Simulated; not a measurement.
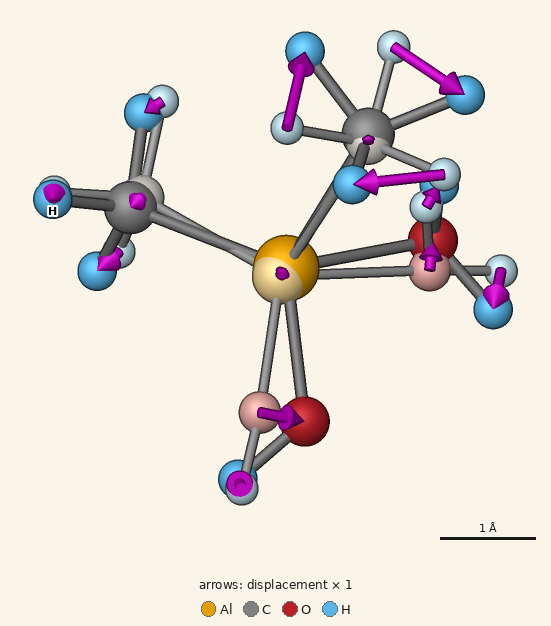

This is a constrained relaxation of C2H9AlO2. The starting structure is drawn faded, the final one solid; purple arrows show the displacements, at their true length. The two geometries are superimposed by the best rigid fit.

The picture is a ball-and-stick view, seen from a free direction.

The reaction that was planned forms Al1–O6, C2–H5 and breaks Al1–C2, H5–O6 (atoms numbered from 1 in input order).

The calculation used RKS PBE0-D4/def2-SVP. Settings: held fixed: the distance between atoms 1 (Al) and 6 (O), the distance between atoms 2 (C) and 5 (H), the distance between atoms 1 (Al) and 2 (C), the distance between atoms 5 (H) and 6 (O), counting from 1; force threshold 0.04 eV/Å; at most 150 steps.

> Which element moves most?

Hydrogen: up to 1.12 Å, against 0.57 Å for oxygen.

> What did the optimiser do to the structure, and how much energy did it gain?

Over 23 geometry steps the energy falls by 45.8 kJ/mol. Largest force component left free by the constraints: 1.5 eV/Å at the start, 0.021 eV/Å at the end. The forces were under the threshold at step 11 (counted from 0), but the run went on from there. An H atom moves most after the best rigid fit: 1.12 Å. Largest moves by element: H 1.12 Å, O 0.57 Å, C 0.22 Å, Al 0.14 Å. Some distances before and after: Al–O 1.649 → 1.725 Å, Al–C 1.995 → 1.950 Å, C–H 1.093 → 1.109 Å, H–O 0.944 → 0.957 Å. Bond angles that change, for instance: Al–O–H 171.1° → 116.8°, Al–O–H 175.7° → 125.9°, Al–C–H 119.2° → 100.1°. Among other motions, torsion angles change about Al–C by about 75°. Cost: 98 s on 8 threads of Intel Xeon @ 2.50GHz (shared host).
